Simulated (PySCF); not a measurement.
**C5H9FN2Si (SMILES N#C[C@]1(F)CCNC[SiH2]1): density, localisation and related maps**

```yaml
atoms:
  - { symbol: N, position_ang: [-1.7002, 1.0966, 2.3615] }
  - { symbol: C, position_ang: [-1.4896, 0.9268, 1.2495] }
  - { symbol: C, position_ang: [-1.1498, 0.7213, -0.1335] }
  - { symbol: F, position_ang: [-2.1140, 1.3528, -0.9337] }
  - { symbol: C, position_ang: [-1.1377, -0.7713, -0.4670] }
  - { symbol: C, position_ang: [-0.0144, -1.5124, 0.2767] }
  - { symbol: N, position_ang: [1.3307, -1.1663, -0.1215] }
  - { symbol: C, position_ang: [1.7376, 0.1881, 0.2341] }
  - { symbol: Si, position_ang: [0.5801, 1.5269, -0.4983] }
  - { symbol: H, position_ang: [-1.0001, -0.8782, -1.5469] }
  - { symbol: H, position_ang: [-2.1028, -1.2136, -0.2064] }
  - { symbol: H, position_ang: [-0.1359, -2.5866, 0.1103] }
  - { symbol: H, position_ang: [-0.1032, -1.3250, 1.3516] }
  - { symbol: H, position_ang: [1.4496, -1.3190, -1.1182] }
  - { symbol: H, position_ang: [2.7704, 0.3175, -0.0916] }
  - { symbol: H, position_ang: [1.7435, 0.2426, 1.3271] }
  - { symbol: H, position_ang: [0.6558, 2.8280, 0.1539] }
  - { symbol: H, position_ang: [0.6712, 1.5780, -1.9593] }
```

Geometry: GFN2-xTB.

These are results of PySCF, PBE0/pcSseg-1, SCF density, gas phase, non-relativistic, not measurements.

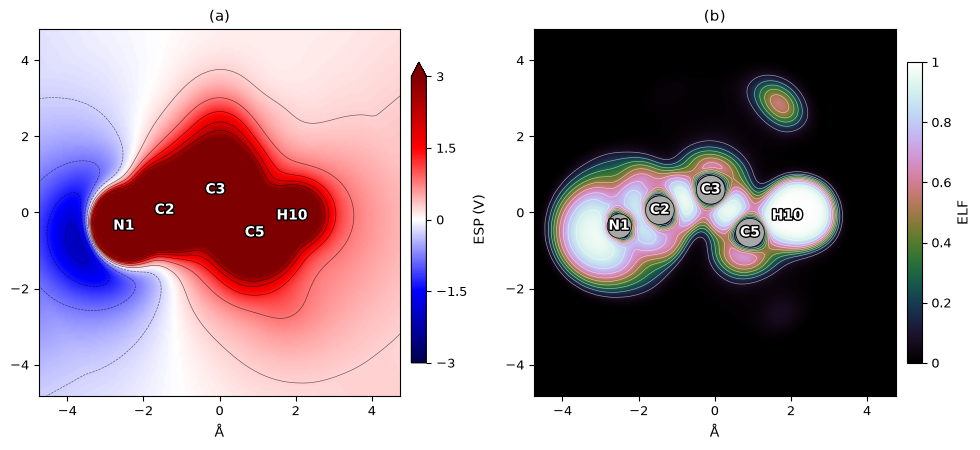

Figure 1. (a) electrostatic potential; (b) ELF on the plane of atoms C2, C3 and C5. Grey discs cover the atomic cores in the ELF map.

Question: Interpret the plot.

Answer: Atoms in the plane: N, C and H. C–N (1.14 Å): the ELF peaks at about 0.85 between the atoms: a short, multiple covalent bond. C–C (1.44 Å): the ELF peaks at about 0.95 between the atoms (a covalent bond). C–C (1.53 Å): the ELF peaks at about 0.95 between the atoms; a shared electron pair. C–H (1.09 Å): the ELF climbs to about 1 towards the hydrogen, as it does in any bond to H (a covalent bond by its length). The ELF also peaks beside N1, away from the bonds: lone-pair regions. In this plane, outside the dense part of the molecule, the potential is most negative (−2.1 V) near N1.

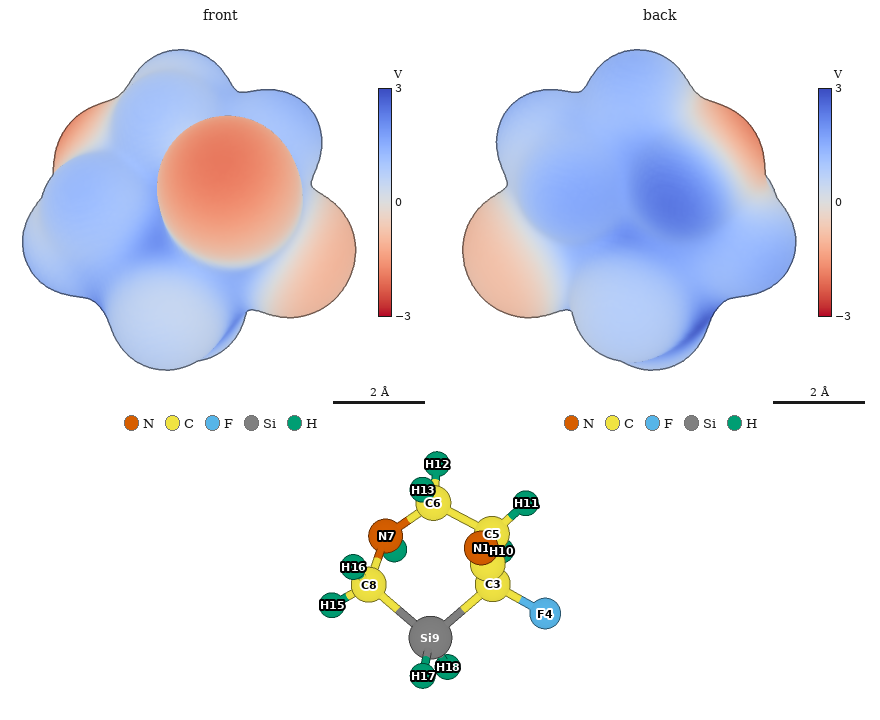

Figure 2. The molecular electrostatic potential painted on the density surface at 0.004 e/bohr³, seen from the front and from behind; red is negative and blue positive. The bare structure is drawn below in the same view.

Question: Describe the electrostatic potential map.

Answer: The most negative region (about −1.9 V) lies over N1, the most positive (about +2.4 V) over Si9. N1 is a likely acceptor of a hydrogen bond.

Time and hardware: the PBE0/pcSseg-1 NMR shielding run behind this (18 atoms in its input) needed 2.2 min on one thread of Intel Xeon at 2.5 GHz, with a peak memory of 0.9 GiB. The host was shared with other jobs.
